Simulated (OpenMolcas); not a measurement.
# Tb³⁺ in CaF2: CASSCF levels and susceptibility, part 2 of 2

Aim: the ligand-field states of Tb³⁺ in this surrounding, its lowest levels with spin-orbit coupling and its magnetic susceptibility.

OpenMolcas 26.06; ANO-RCC-VDZP, DKH2, active space 8 electrons in 7 orbitals (4f), orbitals: highest spin of each parity. Surroundings: its 8 nearest fluoride ions at 2.407 Å, on the cation site of CaF2 (a = 5.46294 Å). The rest of the host is ab initio model potentials to 7.6 Å and point charges beyond; the distance is set by hand, nothing relaxes, and no local charge compensation is placed. Ligand basis ANO-RCC-VDZP. Earlier steps stand in the parts before.

## (6) State interaction with spin-orbit coupling

File a.inp:

```
&RASSI
NrOfJobIphs=2 7 62
1 2 3 4 5 6 7
1 2 3 4 5 6 7 8 9 10 11 12 13 14 15 16 17 18 19 20 21 22 23 24 25 26 27
28 29 30 31 32 33 34 35 36 37 38 39 40 41 42 43 44 45 46 47 48 49 50 51
52 53 54 55 56 57 58 59 60 61 62
IphNames
JOB001
JOB002
EJob
SpinOrbit
DIPRint=1.0
SOCoupling=1000.0
Subsets=2
Property=9
'ANGMOM' 1 'ANGMOM' 2 'ANGMOM' 3 'MLTPL  1' 1 'MLTPL  1' 2 'MLTPL  1' 3
'AMFI' 1 'AMFI' 2 'AMFI' 3
SOProperty=3
'ANGMOM' 1 'ANGMOM' 2 'ANGMOM' 3
```

On the command line:

```sh
> OMP_NUM_THREADS=1 MOLCAS_MEM=2457 MOLCAS_PROJECT=a pymolcas a.inp > a.log
```

The log of the run:

```text
SPIN-FREE ENERGIES:
  (Shifted by EMIN (a.u.) =     -12497.2146947432)

 SF State       Relative EMIN(au)   Rel lowest level(eV)    D:o, cm**(-1)

     1             0.0000000000        0.0000000000              0.0000
     2             0.0000000000        0.0000000000              0.0000
     3             0.0000000000        0.0000000000              0.0000
     4             0.0000427034        0.0011620199              9.3723
     5             0.0000427034        0.0011620199              9.3723
     6             0.0000427034        0.0011620199              9.3723
     7             0.0039921539        0.1086320408            876.1765
     8             0.1161716260        3.1611909863          25496.7248
     9             0.1161716260        3.1611909863          25496.7248
    10             0.1161716260        3.1611909863          25496.7248
    11             0.1162560609        3.1634885770          25515.2561
    12             0.1162560609        3.1634885770          25515.2561
    13             0.1320342976        3.5928362699          28978.1788
    14             0.1320342976        3.5928362699          28978.1788
    15             0.1320466286        3.5931718139          28980.8851
    16             0.1320466286        3.5931718139          28980.8851
    17             0.1320466286        3.5931718139          28980.8851
    18             0.1323299062        3.6008801892          29043.0574
    19             0.1323299062        3.6008801892          29043.0574
    20             0.1323299062        3.6008801892          29043.0574
    21             0.1326018463        3.6082800564          29102.7413
    22             0.1326018463        3.6082800564          29102.7413
    23             0.1326018463        3.6082800564          29102.7413
    24             0.1339096328        3.6438667402          29389.7673
    25             0.1340980187        3.6489929813          29431.1132
    26             0.1340980187        3.6489929813          29431.1132
    27             0.1340980187        3.6489929813          29431.1132
    28             0.1341839846        3.6513322341          29449.9806
    29             0.1341839846        3.6513322341          29449.9806
    30             0.1383264045        3.7640532221          30359.1366
    31             0.1389842774        3.7819548535          30503.5230
    32             0.1389842774        3.7819548535          30503.5230
    33             0.1389842774        3.7819548535          30503.5230
    34             0.1395116693        3.7963059197          30619.2722
    35             0.1395116693        3.7963059197          30619.2722
    36             0.1395116693        3.7963059197          30619.2722
    37             0.1395259975        3.7966958086          30622.4169
    38             0.1395259975        3.7966958086          30622.4169
    39             0.1596930351        4.3454688596          35048.5700
    40             0.1596930351        4.3454688596          35048.5700
Eigenvalues of complex Hamiltonian:
   -----------------------------------
  (Shifted by EMIN (a.u.) =     -12497.2146947432)

 SO State       Relative EMIN(au)   Rel lowest level(eV)    D:o, cm**(-1)

     1            -0.0168568775        0.0000000015              0.0000
     2            -0.0168568776        0.0000000000              0.0000
     3            -0.0168553542        0.0000414529              0.3343
     4            -0.0168553542        0.0000414551              0.3344
     5            -0.0168553541        0.0000414552              0.3344
     6            -0.0168519761        0.0001333777              1.0758
     7            -0.0160911277        0.0208371167            168.0627
     8            -0.0160911276        0.0208371178            168.0627
     9            -0.0160911277        0.0208371169            168.0627
    10            -0.0159735660        0.0240361338            193.8645
    11            -0.0159735660        0.0240361341            193.8645
    12            -0.0159735660        0.0240361344            193.8645
    13            -0.0158148695        0.0283544854            228.6943
    14            -0.0078138506        0.2460733009           1984.7150
    15            -0.0078138506        0.2460733006           1984.7150
    16            -0.0078138506        0.2460733003           1984.7150
    17            -0.0078135771        0.2460807429           1984.7750
    18            -0.0078135771        0.2460807428           1984.7750
    19            -0.0071451570        0.2642693810           2131.4763
    20            -0.0071451569        0.2642693822           2131.4763
    21            -0.0071451570        0.2642693809           2131.4763
    22            -0.0065705839        0.2799043102           2257.5805
    23            -0.0065705839        0.2799043102           2257.5805
    24            -0.0065705839        0.2799043102           2257.5805
    25            -0.0015645976        0.4161241384           3356.2675
    26            -0.0015645976        0.4161241381           3356.2675
    27            -0.0014986853        0.4179177017           3370.7336
    28            -0.0014986853        0.4179177024           3370.7336
    29            -0.0014986853        0.4179177015           3370.7336
    30            -0.0007179531        0.4391625081           3542.0845
    31            -0.0007179531        0.4391625083           3542.0845
    32            -0.0007179531        0.4391625080           3542.0845
    33             0.0005931914        0.4748405682           3829.8475
    34             0.0033800353        0.5506744536           4441.4890
    35             0.0039591798        0.5664337784           4568.5965
    36             0.0039591798        0.5664337777           4568.5965
    37             0.0039591798        0.5664337777           4568.5965
    38             0.0041743593        0.5722891104           4615.8230
    39             0.0041743593        0.5722891103           4615.8230
    40             0.0041743593        0.5722891097           4615.8230
    41             0.0071866089        0.6542565971           5276.9353
Weights of the five most important spin-orbit-free states for each spin-orbit state.

 SO State  Total energy (au)           Spin-free states, spin, and weights
 -------------------------------------------------------------------------------------------------------
    1        -0.016857       3 3.0  0.3616    2 3.0  0.1549    1 3.0  0.1462    4 3.0  0.1212    5 3.0  0.0986
    2        -0.016857       1 3.0  0.2956    2 3.0  0.2869    6 3.0  0.1173    5 3.0  0.1064    4 3.0  0.0839
    3        -0.016855       2 3.0  0.3018    1 3.0  0.2983    6 3.0  0.1749    5 3.0  0.1405    4 3.0  0.0466
    4        -0.016855       3 3.0  0.2983    1 3.0  0.2416    6 3.0  0.1621    4 3.0  0.1516    2 3.0  0.0685
    5        -0.016855       3 3.0  0.3018    2 3.0  0.2381    5 3.0  0.1733    4 3.0  0.1638    1 3.0  0.0684
    6        -0.016852       3 3.0  0.1622    2 3.0  0.1622    1 3.0  0.1622    4 3.0  0.1612    5 3.0  0.1612
    7        -0.016091       1 3.0  0.2594    5 3.0  0.2076    4 3.0  0.1928    7 3.0  0.1506    2 3.0  0.0829
    8        -0.016091       3 3.0  0.2877    6 3.0  0.2036    5 3.0  0.1612    7 3.0  0.1506    4 3.0  0.0586
    9        -0.016091       2 3.0  0.2597    6 3.0  0.1968    4 3.0  0.1720    7 3.0  0.1506    1 3.0  0.0819
   10        -0.015974       4 3.0  0.3496    7 3.0  0.1777    6 3.0  0.1247    1 3.0  0.1163    3 3.0  0.0921
   11        -0.015974       6 3.0  0.2944    7 3.0  0.1777    3 3.0  0.1336    5 3.0  0.1147    2 3.0  0.1126
   12        -0.015974       5 3.0  0.3596    7 3.0  0.1777    1 3.0  0.1299    6 3.0  0.0996    2 3.0  0.0958
```

Time for these steps: 1.9 min (1 thread of Arm Neoverse V1, shared host).

Spin-free states, with their symmetry labels:

| state | degeneracy | E (cm-1) | free-ion L (%) |
| --- | --- | --- | --- |
| 7T1 | 3 | 0 | F (100) |
| 7T2 | 3 | 9 | F (100) |
| 7A2 | 1 | 876 | F (100) |
| 5T2 | 3 | 25497 | D (100) |
| 5E | 2 | 25515 | D (100) |
| 5E | 2 | 28978 | L (99) |
| 5T2 | 3 | 28981 | L (99) |
| 5T2 | 3 | 29043 | L (99) |
| 5T1 | 3 | 29103 | L (100) |
| 5A1 | 1 | 29390 | L (95) |
| 5T1 | 3 | 29431 | L (96) |
| 5E | 2 | 29450 | L (97) |
| 5A1 | 1 | 30359 | G (95) |
| 5T1 | 3 | 30504 | G (96) |
| 5T2 | 3 | 30619 | G (99) |
| 5E | 2 | 30622 | G (96) |
| 5T2 | 3 | 35049 | H (100) |
| 5T1 | 3 | 35114 | H (100) |
| 5E | 2 | 35489 | H (100) |
| 5T1 | 3 | 35491 | H (100) |

With spin-orbit coupling:

| E (cm-1) | Degeneracy | Label | 2S+1 | J | abs mJ (%) |
| --- | --- | --- | --- | --- | --- |
| 0.0 | 2 | E | 7 | 6.01 | 0 (44) |
| 0.3 | 3 | T2 | 7 | 6.01 | 1 (52) |
| 1.1 | 1 | A2 | 7 | 6.01 | 2 (69) |
| 168.1 | 3 | T2 | 7 | 5.99 | 5 (43) |
| 193.9 | 3 | T1 | 7 | 5.99 | 4 (33) |
| 228.7 | 1 | A1 | 7 | 5.99 | 4 (87) |
| 1985 | 3 | T1 | 7 | 5.01 | 3 (43) |
| 1985 | 2 | E | 7 | 5.01 | 2 (50) |
| 2131 | 3 | T1 | 7 | 4.99 | 0 (33) |
| 2258 | 3 | T2 | 7 | 4.99 | 2 (33) |
| 3356 | 2 | E | 7 | 4.00 | 2 (50) |
| 3371 | 3 | T2 | 7 | 4.01 | 3 (58) |
| 3542 | 3 | T1 | 7 | 3.99 | 1 (57) |
| 3830 | 1 | A1 | 7 | 4.00 | 0 (58) |
| 4441 | 1 | A2 | 7 | 3.00 | 2 (100) |
| 4569 | 3 | T2 | 7 | 2.98 | 1 (43) |
| 4616 | 3 | T1 | 7 | 3.03 | 3 (40) |
| 5277 | 2 | E | 7 | 2.00 | 2 (50) |
| 5567 | 3 | T2 | 7 | 2.11 | 1 (65) |
| 6026 | 3 | T1 | 7 | 1.12 | 1 (66) |
| 6311 | 1 | A1 | 7 | 0.23 | 0 (99) |
| 24065 | 3 | T2 | 5 | 4.01 | 3 (58) |
| 24108 | 2 | E | 5 | 4.01 | 2 (50) |
| 24112 | 3 | T1 | 5 | 4.01 | 1 (58) |

The table of states holds 20 of 29 computed; the rest, higher up, is left out.

Powder χT (cm³ K/mol): 10.08 at 2 K, 10.16 at 5 K, 10.22 at 10 K, 10.36 at 20 K, 10.76 at 50 K, 11.23 at 100 K, 11.47 at 150 K, 11.58 at 200 K, 11.64 at 250 K, 11.67 at 300 K.

The orbitals of the open shell are 99 to 100 % metal; the Mulliken charge of the metal is +2.28 e.

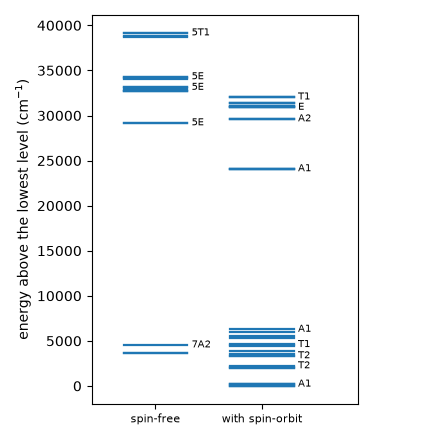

The states in the field without (left) and with (right) spin-orbit coupling.

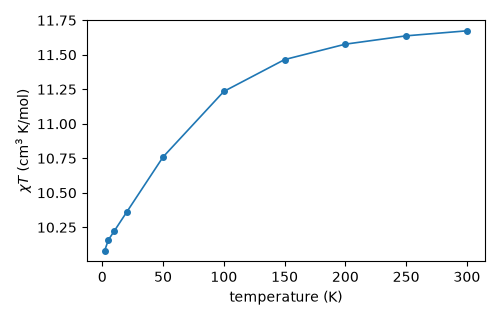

χT against temperature.

Stevens parameters of the J = 6 multiplet, 229 cm⁻¹ wide (cm⁻¹): B40 = -1.632e-02, B44 = -8.164e-02, B60 = -2.619e-05, B64 = 5.481e-04.

## (7) Outcome

The summary covers parts 1 to 2.

```
                                            quantity                            value
                                              method                           CASSCF
                              spin-free ground state  7T1, 3-fold in its orbital part
first state of the same spin within the active space                 7T2 at 9.37 cm⁻¹
                                        lowest level   2-fold E, g = 0.00, 0.00, 0.00
                                          next level                         0.3 cm⁻¹
                                         χT at 300 K                  11.67 cm³ K/mol
                           effective moment at 300 K                          9.66 μB
```

The spin-free ground state (7T1) comes to 100 % from free-ion F terms and keeps the highest spin of the shell. The quintets, triplets rest on orbitals optimised for another spin in at least one step, which raises them against the optimised states. Not all states of the active space went into the spin-orbit step. High states of lower spin are left out of the spin-orbit mixing, and CASSCF puts spin-flip levels too high. Spin-orbit splittings of 6p shells come out too small at this level.
